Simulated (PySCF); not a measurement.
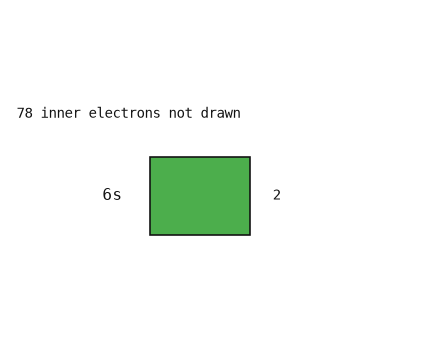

The outer shells of the nominal configuration: a box for each of the 2l + 1 orbitals, shaded by the share of the shell that is filled, with the electron count at the right.

**Atomic calculation, with input and output: Tl⁺**

Tl⁺, configuration 1s2 2s2 2p6 3s2 3p6 3d10 4s2 4p6 4d10 4f14 5s2 5p6 5d10 6s2, multiplicity 1. Computed at this level: unrestricted PBE0, jorge-DZP-DKH, non-relativistic, point nucleus (PySCF).

**The input**
```python
from pyscf import gto, scf, dft, mp, cc
import basis_set_exchange as bse
mol = gto.M(atom="Tl 0 0 0", charge=1, spin=0, symmetry="D2h",
            basis=gto.basis.parse(bse.get_basis("jorge-DZP-DKH", elements=["Tl"], fmt="nwchem", header=False)))
mf = dft.UKS(mol, xc="PBE0")
mf.irrep_nelec = {'Ag': (12, 12), 'B1g': (3, 3), 'B2g': (3, 3), 'B3g': (3, 3), 'Au': (1, 1), 'B1u': (6, 6), 'B2u': (6, 6), 'B3u': (6, 6)}
mf.kernel()
```

The script is an equivalent of what the driver set up; the driver started from orbitals of its own, so the log can be shorter than this script's would be, and it computed the properties (radii, ⟨L²⟩, response) afterwards. It held the occupations shell by shell, which the script's counts by irreducible representation don't always enforce.

The run was one of a batch that the task file lists, launched with:
```bash
OMP_NUM_THREADS=1 python <driver script> TASK.json OUT
```

**Output (extracts)**
```
damping factor = 0
level_shift factor = 0
DIIS = <class 'pyscf.scf.diis.CDIIS'>
diis_start_cycle = 1
diis_space = 10
diis_damp = 0
SCF conv_tol = 1e-09
SCF conv_tol_grad = None
number electrons alpha = 40  beta = 40
XC functionals = PBE0
    C. Adamo and V. Barone.,  J. Chem. Phys. 110, 6158 (1999)
    M. Ernzerhof and G. E. Scuseria.,  J. Chem. Phys. 110, 5029 (1999)
cycle= 1 E= -18401.8465867551  delta_E= -0.0324  |g|= 0.378  |ddm|= 1.01
cycle= 2 E= -18401.8472943512  delta_E= -0.000708  |g|= 0.313  |ddm|= 0.388
cycle= 3 E= -18401.8534961283  delta_E= -0.0062  |g|= 0.0192  |ddm|= 0.218
cycle= 4 E= -18401.8535258017  delta_E= -2.97e-05  |g|= 0.000974  |ddm|= 0.0146
cycle= 5 E= -18401.8535259652  delta_E= -1.63e-07  |g|= 5.06e-05  |ddm|= 0.00113
cycle= 6 E= -18401.8535259653  delta_E= -1.09e-10  |g|= 2.85e-07  |ddm|= 1.8e-05
converged SCF energy = -18401.8535259653  <S^2> = 7.1054274e-15  2S+1 = 1
```

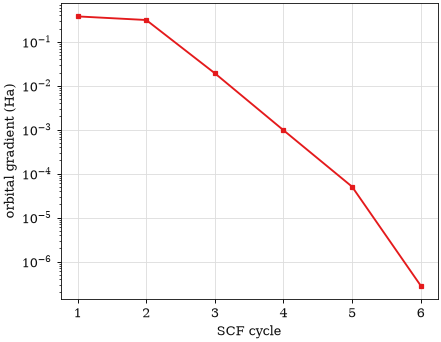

Convergence: orbital gradient against the SCF cycle. The residual falls at every step. It goes from 0.38 to 2.9×10⁻⁷ in 6 steps.

**What the run reported**

- outcome: converged
- total energy: −18401.8535 hartree
- kinetic energy: 18712.7715 hartree
- SCF iterations: 6
- hardware: 1 thread of Arm Neoverse V1, 23 GiB of memory available, shared host
- wall time: 3.3 s

**What is odd here**

The input is odd on purpose: basis contracted for another Hamiltonian. The program ran to the end. Its numbers are those of this setting; this run alone doesn't show how far the oddity moves them. The driver held the occupations shell by shell, and empty p levels lie below the filled 6s. Relativity is left out, which matters for an atom this heavy.
